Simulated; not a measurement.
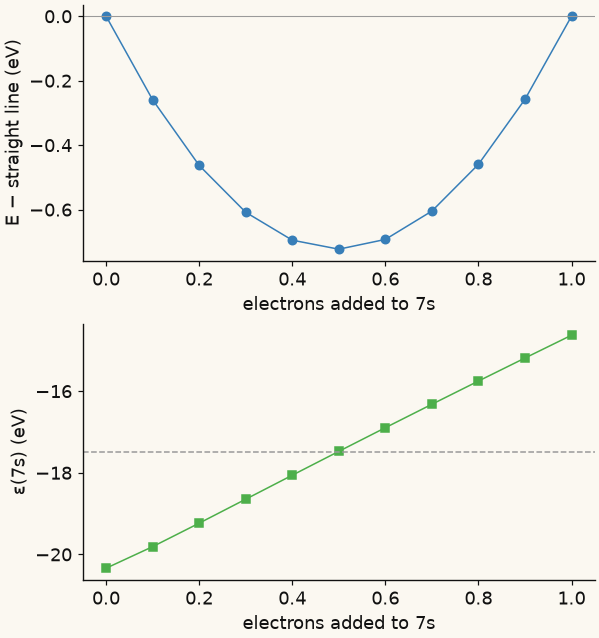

The occupation of the 7s shell is varied from Ac³⁺ ([Rn]) to Ac²⁺ ([Rn] 7s1), with spherical fractional occupations. The plot shows the total energy less the straight line between the end points, and the eigenvalue of 7s (the dashed line is minus the energy to take the whole electron out). The values are computed.

### Was this Hartree-Fock or a semilocal functional, and how does the plot tell?

It was a semilocal functional (LDA, GGA or meta-GGA): Dirac Kohn-Sham, PBE, spin-unpolarised, spherical densities, finite nucleus, computed with the in-house radial solver. The curve is convex (below the straight line), with the largest deviation among the points computed, −0.72 eV, at 0.5. The end points differ by 17.5 eV, the energy to take the electron out. The eigenvalue, which is the slope of the energy (Janak's theorem), moves from −20.3 eV at 0 to −14.6 eV at 1; for a straight line it would stay constant, and a parabola would sag by an eighth of this change, scaled to a whole electron, 0.71 eV. Convexity is the delocalisation error: fractional charges are too low in energy. For an s shell Hartree-Fock would as a rule bend the other way.

Cost: 11 timed runs behind this needed 0.13 to 0.15 s of wall time each (median 0.14 s), on one thread (processor not recorded).
